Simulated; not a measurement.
```xyz
12

O    -0.9496   -1.9352    2.3334
Si    0.2287   -0.8941    1.8509
O    -0.1142   -0.3472    0.3146
Si    0.6525    0.6908   -0.7667
C    -0.4551    1.7160   -1.7316
C    -0.1792    0.6353   -2.3606
H    -1.6544   -2.0249    1.6515
H     1.5445   -1.6246    1.8576
H     0.3191    0.2733    2.8228
H     2.0563    0.6971   -0.8528
H    -1.0211    2.6274   -1.8183
H    -0.3506    0.1307   -3.2669
```

Computed with SCF hf, Gaussian basis.

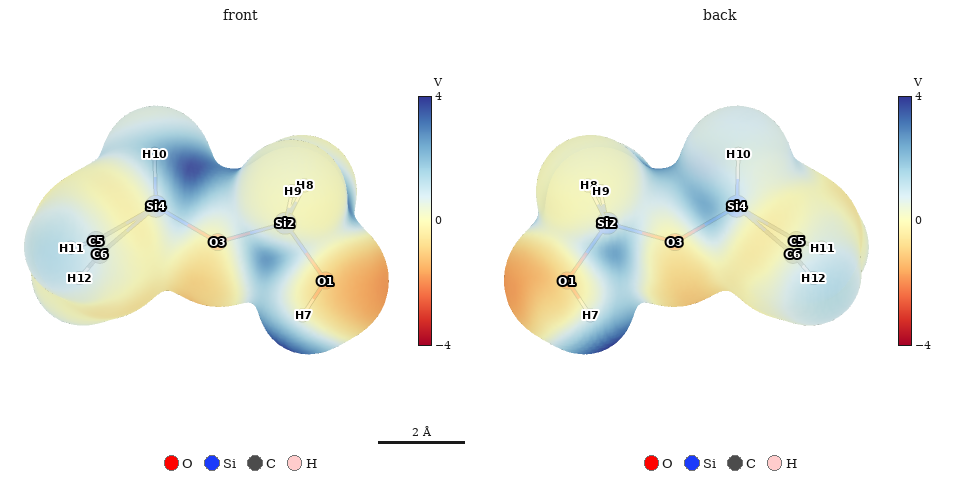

C2H6O2Si2 (SMILES O[SiH2]O[SiH]1C=C1). The electrostatic potential painted on the density surface at 0.004 e/bohr³, seen from the front and from behind; red is negative and blue positive.

Where is the surface potential most negative and most positive?

Answer. The most negative region (about −1.7 V) lies over O1, the most positive (about +3.7 V) over Si4 and H7. O1 is a likely acceptor of a hydrogen bond.

Run time: the run behind this (12 atoms in its input) took 5.1 s on one thread of Arm Neoverse V1. The host was shared, and the program was a development build.
